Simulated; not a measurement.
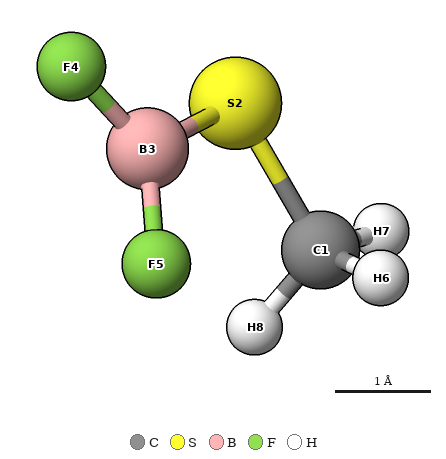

*The structure as given in the input (ball-and-stick view, seen at a tilt; atoms are numbered from 1 in the order of the input).*

## Nudged elastic band of CH3BF2S

The run: nudged elastic band of CH3BF2S, SMILES CSB(F)F. Method and program: RKS CAM-B3LYP-D4/def2-SVP.

It belongs to a series of runs on one base structure; here: band between the two ends. Figures and captions count atoms from 1; the log counts them from 0 in places.

The input:
```yaml
crystal:
  periodic: [false, false, false]
  atoms:
    - { symbol: C, position_ang: [-0.79974, 0.13345, 0.921807] }
    - { symbol: S, position_ang: [0.730154, -0.789535, 0.56874] }
    - { symbol: B, position_ang: [1.071739, -0.246437, -1.104813] }
    - { symbol: F, position_ang: [2.130024, -0.702024, -1.743254] }
    - { symbol: F, position_ang: [0.288565, 0.610595, -1.7344] }
    - { symbol: H, position_ang: [-0.636837, 1.214113, 0.833595] }
    - { symbol: H, position_ang: [-1.082878, -0.103948, 1.954228] }
    - { symbol: H, position_ang: [-1.608827, -0.173514, 0.248297] }
basis:
  gaussian: { orbitals: def2-SVP }
hamiltonian:
  xc: cam_b3lyp
  dispersion: d4
neb:
  order_check: false
  images: 7
  f_tol: 0.05
  max_iterations: 60
  initial_path: idpp
  final_atoms:
    - { symbol: C, position_ang: [-0.74032771, 0.3067166, 0.92879544] }
    - { symbol: S, position_ang: [1.04389928, 0.1324857, 0.60628993] }
    - { symbol: B, position_ang: [1.02496023, -0.38298386, -1.11021654] }
    - { symbol: F, position_ang: [2.15717845, -0.62228308, -1.73918333] }
    - { symbol: F, position_ang: [-0.10249361, -0.53440628, -1.78098337] }
    - { symbol: H, position_ang: [-0.84393124, 0.63744414, 1.96919417] }
    - { symbol: H, position_ang: [-1.25847699, -0.65163384, 0.80340662] }
    - { symbol: H, position_ang: [-1.18860841, 1.05736062, 0.26689706] }
```

Run as:
```bash
dft run input.yaml --threads 2 --pin off --max-ram 3072MiB --backend cpu --events-out ev --progress --plain --runs-dir out
```

Output:
```
Engine: dft, aarch64-unknown-linux-gnu
Functional definition: CAM-B3LYP
  parameter alpha = 0.19
  parameter beta = 0.46
  parameter omega = 0.33/bohr
  parameter ac = 0.81
  exchange = (1 - alpha - beta)*b88_x + beta*b88_x_sr(omega) + alpha*exact_x + beta*exact_x_lr(omega)
  correlation = (1 - ac)*vwn5_c + ac*lyp_c
947 factors; integrals over basis functions are off by at most 3.5e-4 eV
278 factors; integrals over basis functions are off by at most 7.2e-7 eV
mean field evaluation 1: about -18021.2430 eV, gradient 4.2e1 eV
mean field evaluation 2: about -18020.8726 eV, gradient 4.7e1 eV
mean field evaluation 4: about -18024.3887 eV, gradient 1.3e0 eV
mean field evaluation 8: about -18024.4360 eV, gradient 3.3e-2 eV
mean field evaluation 16: about -18024.4360 eV, gradient 2.8e-5 eV
mean field -18024.43603781 eV, -662.3858069880 hartree, gradient 2.8e-5 eV, S^2 0.000000; 0 other end points of the search recorded, 0 dependent functions left out
the calculation of the forces begins
reference -18024.43614402 eV, -662.3858108911 hartree; 24, 24 occupied and 65, 65 virtual orbitals, 947 factors
947 factors; integrals over basis functions are off by at most 7.0e-4 eV
278 factors; integrals over basis functions are off by at most 7.6e-7 eV
mean field evaluation 32: about -18024.4361 eV, gradient 2.8e-5 eV
mean field -18024.43607098 eV, -662.3858082068 hartree, gradient 2.8e-5 eV, S^2 0.000000; 0 other end points of the search recorded, 0 dependent functions left out
[... from here on the field's lines of each further geometry are left out, up to the last ...]
NEB iter   1: max|band force component| = 1.251e0 eV/Å  barrier→ = 0.2326 eV  barrier← = 0.2327 eV  Δτ_max = 0.2000 Å  (238 SCF iters)
NEB iter   2: max|band force component| = 3.447e-1 eV/Å  barrier→ = 0.0289 eV  barrier← = 0.0290 eV  CI = image 4  Δτ_max = 0.1923 Å  (217 SCF iters)
NEB iter   3: max|band force component| = 2.134e0 eV/Å  barrier→ = 0.3226 eV  barrier← = 0.3227 eV  CI = image 6  Δτ_max = 0.1015 Å  (238 SCF iters)
NEB iter   4: max|band force component| = 8.959e-1 eV/Å  barrier→ = 0.0542 eV  barrier← = 0.0543 eV  CI = image 6  Δτ_max = 0.0841 Å  (208 SCF iters)
NEB iter   5: max|band force component| = 1.733e-1 eV/Å  barrier→ = 0.0155 eV  barrier← = 0.0156 eV  CI = image 4  Δτ_max = 0.0445 Å  (218 SCF iters)
NEB iter   6: max|band force component| = 1.274e-1 eV/Å  barrier→ = 0.0150 eV  barrier← = 0.0150 eV  CI = image 4  Δτ_max = 0.0076 Å  (220 SCF iters)
NEB iter   7: max|band force component| = 7.501e-2 eV/Å  barrier→ = 0.0147 eV  barrier← = 0.0147 eV  CI = image 4  Δτ_max = 0.0081 Å  (178 SCF iters)
the calculation of the forces begins
reference -18024.43361061 eV, -662.3857177900 hartree; 24, 24 occupied and 65, 65 virtual orbitals, 947 factors
947 factors; integrals over basis functions are off by at most 4.0e-4 eV
278 factors; integrals over basis functions are off by at most 7.5e-7 eV
mean field -18024.42210468 eV, -662.3852949548 hartree, gradient 9.2e-6 eV, S^2 0.000000; 1 other end points of the search recorded, 0 dependent functions left out
the calculation of the forces begins
reference -18024.42221042 eV, -662.3852988409 hartree; 24, 24 occupied and 65, 65 virtual orbitals, 947 factors
NEB iter   8: max|band force component| = 3.343e-2 eV/Å  barrier→ = 0.0146 eV  barrier← = 0.0147 eV  CI = image 4  Δτ_max = 0.0000 Å  (364 SCF iters)
```

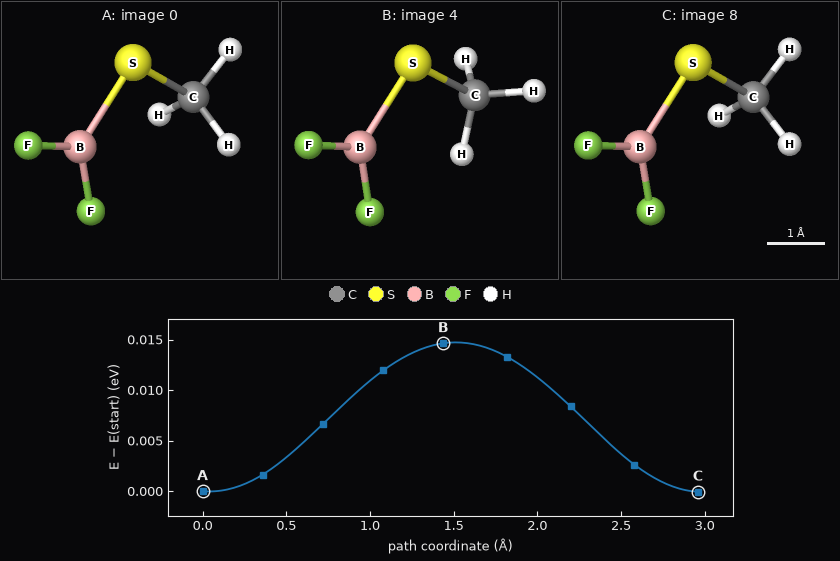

*Images of the last band (counted from 0; ball-and-stick, seen at a tilt) above the energy along the path; the line is a cubic interpolation that uses the forces.*

The highest image is number 4, 0.015 eV above the start and 0.015 eV above the end (the climbing image); start and end have the same energy. The path is 2.96 Å long. The band converged in 8 iterations.

```
Total energy: -18024.55011834 eV, -662.3899993700 hartree
Atom 0 at    -0.645142     0.487897     0.946209 Å, force     0.001595    -0.000564     0.000020 eV/Å
Atom 1 at     0.985810    -0.262847     0.631516 Å, force     0.003226    -0.003629    -0.003547 eV/Å
Atom 2 at     0.899460    -0.634104    -1.119282 Å, force    -0.011088     0.004320    -0.007742 eV/Å
Atom 3 at     1.932134    -1.198505    -1.710845 Å, force     0.005203    -0.001732     0.000914 eV/Å
Atom 4 at    -0.164376    -0.367715    -1.856930 Å, force     0.007229    -0.000492     0.009985 eV/Å
Atom 5 at    -0.507900     1.525955     1.273524 Å, force    -0.000573     0.000725     0.000378 eV/Å
Atom 6 at    -1.148371    -0.077020     1.740498 Å, force    -0.001709     0.001740     0.002756 eV/Å
Atom 7 at    -1.259415     0.469039     0.039510 Å, force    -0.003883    -0.000367    -0.002764 eV/Å
Dipole moment:    -0.302389     0.178336     0.227601 e Å
this run last wrote the band of iteration 8 to [file]
```

The last band as extended XYZ (Å, eV, eV/Å):
```
8
Properties=species:S:1:pos:R:3:forces:R:3 image=0 energy=-18024.56465
C    -0.7997    0.1335    0.9218    0.0005   0.0008  -0.0025
S     0.7302   -0.7895    0.5687    0.0050  -0.0045   0.0044
B     1.0717   -0.2464   -1.1048    0.0020   0.0050  -0.0147
F     2.1300   -0.7020   -1.7433   -0.0036  -0.0012   0.0080
F     0.2886    0.6106   -1.7344   -0.0016  -0.0022   0.0052
H    -0.6368    1.2141    0.8336    0.0006   0.0048   0.0004
H    -1.0829   -0.1039    1.9542    0.0001  -0.0021   0.0026
H    -1.6088   -0.1735    0.2483   -0.0030  -0.0006  -0.0033
8
Properties=species:S:1:pos:R:3:forces:R:3 image=1 energy=-18024.56300
C    -0.7583    0.2193    0.9420    0.0007  -0.0054  -0.0011
S     0.7916   -0.6823    0.6202   -0.0008   0.0017  -0.0070
B     1.0277   -0.3390   -1.1235   -0.0013   0.0019   0.0071
F     2.0832   -0.8160   -1.7503    0.0002  -0.0027  -0.0026
F     0.1653    0.3807   -1.8181    0.0044   0.0034   0.0039
H    -0.5849    1.3023    0.9588    0.0003   0.0018  -0.0063
H    -1.1161   -0.1015    1.9277    0.0006   0.0018   0.0036
H    -1.5163   -0.0207    0.1874   -0.0040  -0.0024   0.0024
8
Properties=species:S:1:pos:R:3:forces:R:3 image=2 energy=-18024.55799
C    -0.7192    0.3074    0.9555   -0.0031  -0.0088  -0.0075
S     0.8561   -0.5554    0.6495    0.0034  -0.0018  -0.0069
B     0.9846   -0.4338   -1.1342   -0.0113   0.0090  -0.0054
F     2.0354   -0.9358   -1.7495    0.0037  -0.0048   0.0017
F     0.0490    0.1369   -1.8720    0.0109   0.0031   0.0113
H    -0.5514    1.3849    1.0767    0.0016   0.0018  -0.0098
H    -1.1386   -0.0969    1.8844   -0.0025   0.0034   0.0078
H    -1.4237    0.1354    0.1338   -0.0026  -0.0021   0.0089
8
Properties=species:S:1:pos:R:3:forces:R:3 image=3 energy=-18024.55270
C    -0.6817    0.3975    0.9583   -0.0002  -0.0111  -0.0016
S     0.9213   -0.4144    0.6537    0.0013  -0.0015  -0.0075
B     0.9414   -0.5325   -1.1345   -0.0047   0.0077   0.0009
F     1.9865   -1.0616   -1.7366    0.0028  -0.0053  -0.0024
F    -0.0612   -0.1165   -1.8881    0.0079   0.0035   0.0080
H    -0.5272    1.4603    1.1827    0.0003   0.0029  -0.0052
H    -1.1499   -0.0887    1.8227   -0.0016   0.0055   0.0068
H    -1.3370    0.2986    0.0859   -0.0057  -0.0017   0.0011
8
Properties=species:S:1:pos:R:3:forces:R:3 image=4 energy=-18024.55001
C    -0.6451    0.4879    0.9462    0.0016  -0.0006   0.0000
S     0.9858   -0.2628    0.6315    0.0032  -0.0036  -0.0035
B     0.8995   -0.6341   -1.1193   -0.0111   0.0043  -0.0077
F     1.9321   -1.1985   -1.7108    0.0052  -0.0017   0.0009
F    -0.1644   -0.3677   -1.8569    0.0072  -0.0005   0.0100
H    -0.5079    1.5260    1.2735   -0.0006   0.0007   0.0004
H    -1.1484   -0.0770    1.7405   -0.0017   0.0017   0.0028
H    -1.2594    0.4690    0.0395   -0.0039  -0.0004  -0.0028
8
Properties=species:S:1:pos:R:3:forces:R:3 image=5 energy=-18024.55135
C    -0.6093    0.5768    0.9172    0.0030  -0.0018  -0.0026
S     1.0456   -0.1093    0.5816    0.0043   0.0006  -0.0047
B     0.8592   -0.7352   -1.0871   -0.0145   0.0021  -0.0092
F     1.8784   -1.3300   -1.6723    0.0042  -0.0008   0.0011
F    -0.2651   -0.6203   -1.7723    0.0096  -0.0041   0.0130
H    -0.4872    1.5744    1.3563   -0.0008  -0.0005   0.0067
H    -1.1393   -0.0682    1.6291   -0.0041   0.0000  -0.0005
H    -1.1900    0.6545   -0.0083   -0.0019   0.0045  -0.0037
8
Properties=species:S:1:pos:R:3:forces:R:3 image=6 energy=-18024.55627
C    -0.5768    0.6589    0.8728   -0.0028  -0.0007   0.0035
S     1.0937    0.0272    0.5117    0.0089   0.0037  -0.0022
B     0.8247   -0.8289   -1.0393   -0.0199  -0.0043  -0.0326
F     1.8287   -1.4442   -1.6295    0.0103  -0.0013   0.0156
F    -0.3539   -0.8594   -1.6361    0.0040  -0.0002   0.0184
H    -0.4624    1.6011    1.4222   -0.0016  -0.0014   0.0062
H    -1.1299   -0.0552    1.4959    0.0004  -0.0046  -0.0060
H    -1.1318    0.8432   -0.0536    0.0006   0.0088  -0.0028
8
Properties=species:S:1:pos:R:3:forces:R:3 image=7 energy=-18024.56202
C    -0.5484    0.7360    0.8180   -0.0056   0.0031  -0.0002
S     1.1294    0.1504    0.4188    0.0088  -0.0018  -0.0017
B     0.7947   -0.9139   -0.9839   -0.0134  -0.0013  -0.0133
F     1.7814   -1.5598   -1.5704    0.0064   0.0015   0.0054
F    -0.4239   -1.0713   -1.4688    0.0035  -0.0035   0.0111
H    -0.4370    1.6068    1.4752   -0.0001  -0.0021   0.0044
H    -1.1179   -0.0400    1.3446    0.0000  -0.0028  -0.0054
H    -1.0861    1.0346   -0.0892    0.0004   0.0068  -0.0003
8
Properties=species:S:1:pos:R:3:forces:R:3 image=8 energy=-18024.56470
C    -0.5118    0.7853    0.7915    0.0002  -0.0007  -0.0010
S     1.1458    0.1528    0.3792    0.0004   0.0022   0.0026
B     0.7515   -0.9716   -0.9597   -0.0006  -0.0035  -0.0037
F     1.7103   -1.6531   -1.5522    0.0000   0.0007   0.0004
F    -0.4873   -1.1458   -1.3828    0.0000   0.0000   0.0005
H    -0.3825    1.5060    1.6079   -0.0005   0.0006   0.0007
H    -1.1696   -0.0248    1.1286    0.0003  -0.0002   0.0002
H    -0.9643    1.2938   -0.0683    0.0003   0.0009   0.0003
```

Key numbers:

- outcome: converged
- highest image above the start: 0.015 eV
- highest image above the end: 0.015 eV
- hardware: 2 threads of Arm Neoverse V1, 24 GiB of memory available, shared host
- wall time: 2 min (CPU time 3.9 min)
- peak memory: 0.2 GiB

Whether the highest image is a saddle point, and of what order, was not checked.
